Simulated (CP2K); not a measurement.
# Inner-shell spectrum of formyloxirane, part 3 of 3

Wanted: line positions and strengths at the C K edge of formyloxirane.

CP2K 2026.2; core excitations of formyloxirane by linear-response TDDFT with core-valence separation.

So far. Step 5 (Another functional, C K edge): Against PBEh(45%) in aug-cc-pVDZ, the leading lines move by -11.83 eV (C2, to 269.72), -14.30 eV (C3, to 271.45) and -15.12 eV (C4, to 269.00); the strength of C2's goes from 0.0671 to 0.0356. The next line of C2 over the strength cut lies 2.20 eV higher, against 5.37.

## Step 7: Full TDDFT, C K edge

Level of this step: core excitations by linear-response TDDFT with core-valence separation, all-electron GAPW, PBEh(45%) (CP2K).

Changed: the Tamm–Dancoff approximation dropped. The orbitals of the earlier run with this functional and basis are copied in, so most of the SCF is skipped.

Contents of run.inp:

```
&GLOBAL
  PROJECT mol
  RUN_TYPE ENERGY
  PRINT_LEVEL LOW
  PREFERRED_DIAG_LIBRARY SCALAPACK
&END GLOBAL
&FORCE_EVAL
  &DFT
    BASIS_SET_FILE_NAME EMSL_BASIS_SETS
    POTENTIAL_FILE_NAME POTENTIAL
    AUTO_BASIS RI_XAS MEDIUM
    CHARGE 0
    &MGRID
      CUTOFF 300
      REL_CUTOFF 50
      NGRIDS 5
    &END MGRID
    &QS
      METHOD GAPW
    &END QS
    &POISSON
      PERIODIC NONE
      PSOLVER WAVELET
    &END POISSON
    &SCF
      SCF_GUESS RESTART
      EPS_SCF 1.0E-07
      MAX_SCF 60
    &END SCF
    &XC
      &XC_FUNCTIONAL
        &HYB_GGA_XC_PBEH
          _BETA 0.45
        &END HYB_GGA_XC_PBEH
      &END XC_FUNCTIONAL
      &HF
        FRACTION 0.45
        &MEMORY
          MAX_MEMORY 4800
        &END MEMORY
      &END HF
    &END XC
    &XAS_TDP
      &DONOR_STATES
        DEFINE_EXCITED BY_INDEX
        ATOM_LIST 2 3 4
        STATE_TYPES 1s 1s 1s
        N_SEARCH 5
        LOCALIZE
      &END DONOR_STATES
      TAMM_DANCOFF F
      N_EXCITED 30
      GRID C 150 200
      &KERNEL
        RI_REGION 3
        &XC_FUNCTIONAL
          &HYB_GGA_XC_PBEH
            _BETA 0.45
          &END HYB_GGA_XC_PBEH
        &END XC_FUNCTIONAL
        &EXACT_EXCHANGE
          FRACTION 0.45
        &END EXACT_EXCHANGE
      &END KERNEL
    &END XAS_TDP
    &LOCALIZE
    &END LOCALIZE
  &END DFT
  &SUBSYS
    &CELL
      ABC 13 13 13
      PERIODIC NONE
    &END CELL
    &TOPOLOGY
      &CENTER_COORDINATES
      &END CENTER_COORDINATES
    &END TOPOLOGY
    &COORD
      O     2.005004    0.185933   -1.365232
      C     1.311916   -0.044236   -0.386311
      C    -0.052967    0.523309   -0.182172
      C    -1.103111   -0.363575    0.383603
      O    -0.479135    0.630115    1.206700
      H     1.658969   -0.713430    0.440890
      H    -0.345767    1.348850   -0.835497
      H    -2.141788   -0.167596    0.105201
      H    -0.853121   -1.399370    0.632819
    &END COORD
    &KIND O
      BASIS_SET aug-cc-pVDZ
      POTENTIAL ALL
    &END KIND
    &KIND C
      BASIS_SET aug-cc-pVDZ
      POTENTIAL ALL
    &END KIND
    &KIND H
      BASIS_SET aug-cc-pVDZ
      POTENTIAL ALL
    &END KIND
  &END SUBSYS
&END FORCE_EVAL
```

Run with:

```console
$ OMP_NUM_THREADS=2 cp2k.psmp -i run.inp -o run.out
```

Numbers of over 12 decimals in the logs are rounded to 6 here.

The log of the run:

```text
 [... SCF ...]
 Total energy:                                              -266.858296
 [...]
  # Start of calculations for donor state of type 1s for atom   3 of kind C
    The following localized MO(s) have been associated with the donor state(s)
    based on the overlap with the components of a minimal STO basis:
                                             Spin   MO index     overlap(sum)
                                                1          5          0.98999
[...]
Mulliken population analysis retricted to the associated MO(s) yields:
                                                  Spin  MO index     charge
                                                     1         3      0.995
    Calculations done:
    First singlet XAS excitation energy (eV):                281.552132
  !===========================================================================!
  !     End of TDDFPT driven X-rays absorption spectroscopy calculations      !
  !===========================================================================!
 ENERGY| Total FORCE_EVAL ( QS ) energy [hartree]           -266.858296
```

Elapsed: 25 s, on 2 threads of Arm Neoverse V1, shared host; peak memory 1.5 GiB; 43 s of CPU time.

Against PBEh(45%) in aug-cc-pVDZ, the leading lines stay where they were.

## Step 8: Scalar relativity, C K edge

Changed: relativity from none to ZORA.

Contents of run.inp:

```
&GLOBAL
  PROJECT mol
  RUN_TYPE ENERGY
  PRINT_LEVEL LOW
  PREFERRED_DIAG_LIBRARY SCALAPACK
&END GLOBAL
&FORCE_EVAL
  &DFT
    BASIS_SET_FILE_NAME EMSL_BASIS_SETS
    POTENTIAL_FILE_NAME POTENTIAL
    AUTO_BASIS RI_XAS MEDIUM
    CHARGE 0
    &MGRID
      CUTOFF 300
      REL_CUTOFF 50
      NGRIDS 5
    &END MGRID
    &QS
      METHOD GAPW
    &END QS
    &POISSON
      PERIODIC NONE
      PSOLVER WAVELET
    &END POISSON
    &SCF
      SCF_GUESS ATOMIC
      EPS_SCF 1.0E-07
      MAX_SCF 60
    &END SCF
    &RELATIVISTIC
      METHOD ZORA
      ZORA_TYPE MP
      TRANSFORMATION ATOM
    &END RELATIVISTIC
    &XC
      &XC_FUNCTIONAL
        &HYB_GGA_XC_PBEH
          _BETA 0.45
        &END HYB_GGA_XC_PBEH
      &END XC_FUNCTIONAL
      &HF
        FRACTION 0.45
        &MEMORY
          MAX_MEMORY 4800
        &END MEMORY
      &END HF
    &END XC
    &XAS_TDP
      &DONOR_STATES
        DEFINE_EXCITED BY_INDEX
        ATOM_LIST 2 3 4
        STATE_TYPES 1s 1s 1s
        N_SEARCH 5
        LOCALIZE
      &END DONOR_STATES
      TAMM_DANCOFF T
      N_EXCITED 30
      GRID C 150 200
      &KERNEL
        RI_REGION 3
        &XC_FUNCTIONAL
          &HYB_GGA_XC_PBEH
            _BETA 0.45
          &END HYB_GGA_XC_PBEH
        &END XC_FUNCTIONAL
        &EXACT_EXCHANGE
          FRACTION 0.45
        &END EXACT_EXCHANGE
      &END KERNEL
    &END XAS_TDP
    &LOCALIZE
    &END LOCALIZE
  &END DFT
  &SUBSYS
    &CELL
      ABC 13 13 13
      PERIODIC NONE
    &END CELL
    &TOPOLOGY
      &CENTER_COORDINATES
      &END CENTER_COORDINATES
    &END TOPOLOGY
    &COORD
      O     2.005004    0.185933   -1.365232
      C     1.311916   -0.044236   -0.386311
      C    -0.052967    0.523309   -0.182172
      C    -1.103111   -0.363575    0.383603
      O    -0.479135    0.630115    1.206700
      H     1.658969   -0.713430    0.440890
      H    -0.345767    1.348850   -0.835497
      H    -2.141788   -0.167596    0.105201
      H    -0.853121   -1.399370    0.632819
    &END COORD
    &KIND O
      BASIS_SET aug-cc-pVDZ
      POTENTIAL ALL
    &END KIND
    &KIND C
      BASIS_SET aug-cc-pVDZ
      POTENTIAL ALL
    &END KIND
    &KIND H
      BASIS_SET aug-cc-pVDZ
      POTENTIAL ALL
    &END KIND
  &END SUBSYS
&END FORCE_EVAL
```

The log of the run:

```text
 [... SCF ...]
 Total energy:                                              -267.062131
 [...]
  # Start of calculations for donor state of type 1s for atom   3 of kind C
    The following localized MO(s) have been associated with the donor state(s)
    based on the overlap with the components of a minimal STO basis:
                                             Spin   MO index     overlap(sum)
                                                1          5          0.98203
[...]
Mulliken population analysis retricted to the associated MO(s) yields:
                                                  Spin  MO index     charge
                                                     1         3      0.989
    Calculations done:
    First singlet XAS excitation energy (eV):                281.853582
  !===========================================================================!
  !     End of TDDFPT driven X-rays absorption spectroscopy calculations      !
  !===========================================================================!
 ENERGY| Total FORCE_EVAL ( QS ) energy [hartree]           -267.062131
```

Elapsed: 65 s, on 2 threads; peak memory 1.6 GiB; 1.8 min of CPU time.

Against PBEh(45%) in aug-cc-pVDZ, the leading lines move by +0.30 eV (C2, to 281.85), +0.30 eV (C3, to 286.05) and +0.30 eV (C4, to 284.42).

## Step 9: The C K edge level by level

```
           level  exact exchange (%)  C2 (eV)  C3 (eV)  C4 (eV)
             PBE                   0   269.72  271.45*   269.00
       PBEh(45%)                  45   281.55  285.75*   284.12
PBEh(45%) + GW2X                  45   288.47  291.87*   290.38
```

Leading lines; a star marks one with a weaker line over the strength cut below it.

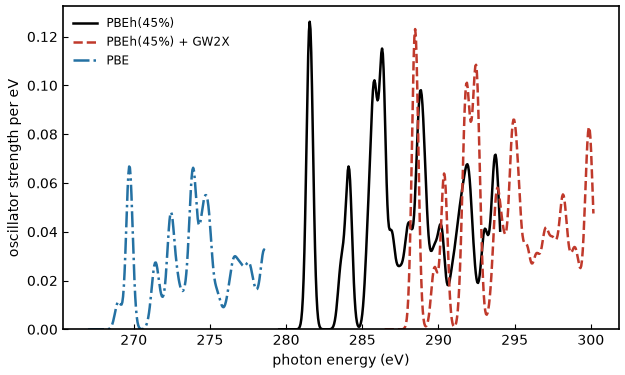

The spectrum at each level.

## Step 10: What came out

```yaml
c_1s_ionisation_energy_pbeh_45_gw2x: C2 295.91, C3 294.33 and C4 294.49 eV
c_k_edge_leading_lines_pbeh_45_gw2x: C2 288.47 eV, C3 291.87 eV and C4 290.38 eV
```

In words: ZORA raises the C K line by 0.30 eV in this basis. At the C K edge the leading line of C2 moves from 269.7 eV (PBE) to 281.6 eV (PBEh(45%)); with GW2X it lies at 288.5 eV (PBEh(45%)). At PBEh(45%) + GW2X the leading lines run from C2 (bonded to C, O and H) to C3 (bonded to 2 C, O and H) over 3.40 eV. Lines are vertical, at one geometry, with no vibrational structure. GW2X ionisation energies and lines can be off by 1 to 2 eV either way, and a good line position may hide errors that cancel. These values hold no scalar relativity, about 0.1 eV for C 1s. Rydberg lines, and the discretised continuum above threshold, depend on the basis and the box.

[Banner, clock and machine lines of the logs are left out without a mark of their own.]

[Logs are printed without paths, hosts, clocks, repeated set-up lines and the standing remarks that a program may print on its own settings, such as how far it seeks lower states.]

[Hosts, paths, dates, database ids (printed as entryN), source tags and the programs' standing remarks are cut or masked in the printed files.]
